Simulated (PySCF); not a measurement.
```xyz
17

Al    0.6267   -0.0155    0.4412
C     0.3674   -0.0850    2.3775
H    -0.6912    0.0140    2.6697
H     0.9257    0.7145    2.8937
H     0.7315   -1.0411    2.7915
C     2.3823   -0.0048   -0.4178
H     2.3189   -0.1025   -1.5143
H     3.0149   -0.8318   -0.0524
H     2.9306    0.9291   -0.2055
O    -0.4193    1.3770   -0.2759
C    -1.4523    1.2667   -0.9968
C    -2.0281    0.0666   -1.4237
C    -1.4747   -1.1683   -1.0726
O    -0.4443   -1.3415   -0.3610
H    -1.9275    2.2145   -1.3071
H    -2.9224    0.0941   -2.0453
H    -1.9668   -2.0864   -1.4410
```

Geometry: PBE0-D3(BJ)/def2-SVP.

All numbers below come from PySCF 2.14.0, PBE0/pcSseg-1 Al:pcSseg-2, SCF density, gas phase, non-relativistic.

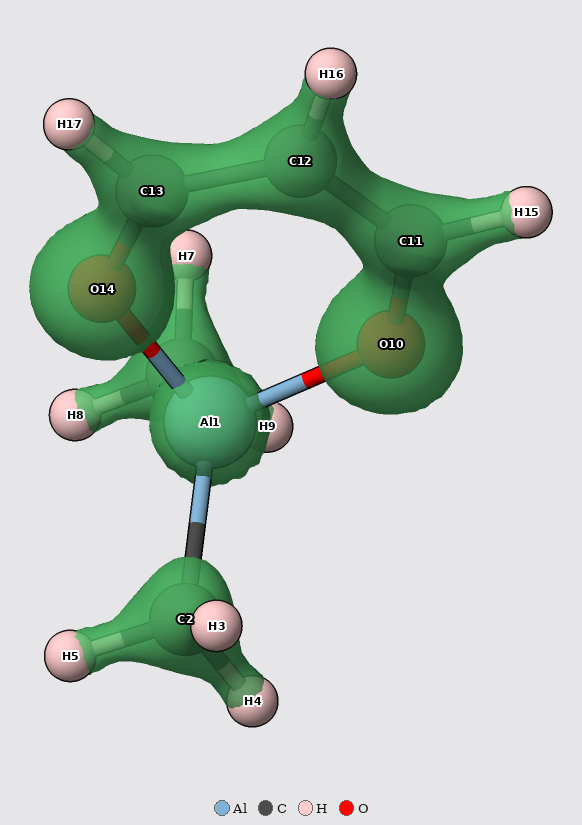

C$_{5}$H$_{9}$AlO$_{2}$ (AlMe2(malonaldehydate)). Isosurface of the electron density at 1.5 e/Å³ (green), seen at an oblique angle.

Q: Which contacts does the surface bridge?

A: At this value the surface falls into four separate pieces. It bridges the sampled C–O (1.26 Å) and C–C (1.40 Å) contacts, where the density stays above the isovalue. It is pinched off along the sampled Al–O (1.88 Å) and C–Al (1.95 Å) contacts. On the grid the lowest density along these lines, outside the cores, is 2.5 e/Å³ (C–O, 1.26 Å), 2.1 e/Å³ (C–C, 1.40 Å), 0.49 e/Å³ (Al–O, 1.88 Å) and 0.65 e/Å³ (C–Al, 1.95 Å).

The PBE0/pcSseg-1 Al:pcSseg-2 NMR shielding run behind this (17 atoms in its input) needed 46 s (wall time) on one thread of Arm Neoverse V1, with a peak memory of 1.1 GiB. The host was shared with other jobs, which can slow a run.
